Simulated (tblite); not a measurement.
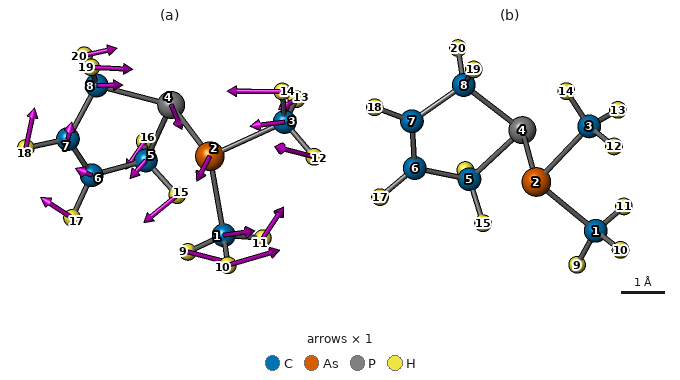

The structure of C6H12AsP before (left) and after (right) a relaxation, at one scale. The purple arrows give the displacements, at their true length.

A ball-and-stick model, seen at a tilt.

Computed with tblite, GFN2-xTB geometry optimisation, gas phase. 

**Summarise the run.**

After 173 geometry steps the energy has fallen by 119.0 kJ/mol. The largest move after the best rigid fit is that of H10, 1.37 Å. By element the largest moves are H 1.37 Å, C 0.87 Å, P 0.75 Å, As 0.71 Å. Some distances before and after: C6–H17 1.130 → 1.080 Å, C5–C6 1.454 → 1.496 Å, C7–C8 1.456 → 1.495 Å, C6–C7 1.282 → 1.322 Å. Bond angles that change, for instance: C1–As2–P4 109.7° → 94.5°, As2–P4–C8 110.9° → 96.2°, C3–As2–P4 106.7° → 94.2°. Among other motions, torsion angles change about As2–P4 by about 60°, C1–As2 by about 30°. Cost: 1.6 s on 1 thread of Intel(R) Xeon(R) Platinum 8488C, on a shared host.
